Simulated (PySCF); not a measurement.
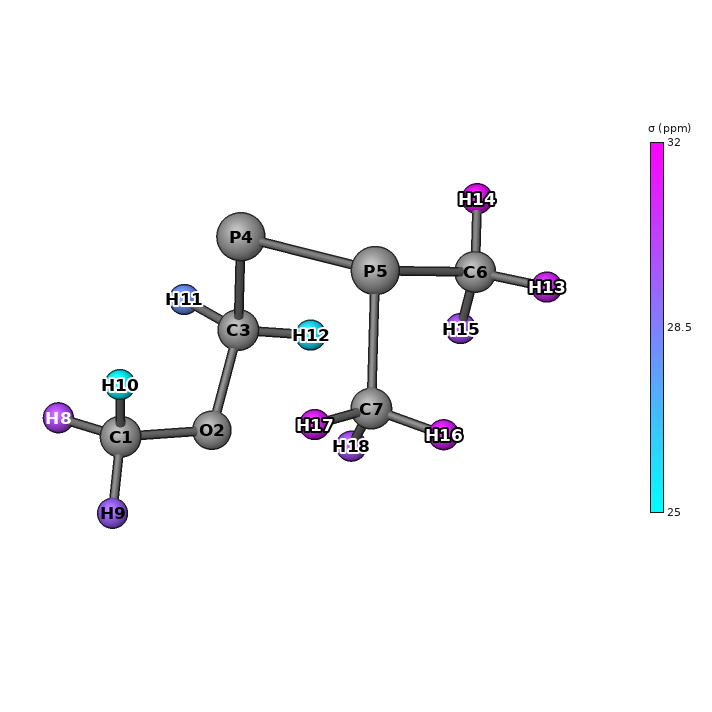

Atoms are coloured by their isotropic NMR shieldings (H only, the others grey). The species has charge −1 and is a spin singlet. Computed geometry: GFN2-xTB optimisation. No frequency run is at hand to confirm it as a minimum. Method: GIAO PBE0/pcSseg-1 NMR shielding, non-relativistic, gas phase (PySCF 2.14.0).

Give the isotropic NMR shieldings of the H atoms atom by atom.

```csv
atom,σ (ppm)
H8,29.93
H9,29.28
H10,25.19
H11,28.00
H12,25.81
H13,30.93
H14,31.54
H15,29.77
H16,31.10
H17,31.08
H18,29.72
```

The geometry is semi-empirical. Around P such bond lengths and angles can be off by a tenth of an ångström or more and by several degrees, and values that hang on the shape move with them.

The PBE0/pcSseg-1 NMR shielding run behind this (18 atoms in its input) needed 83 s of wall time on one thread (processor not recorded).
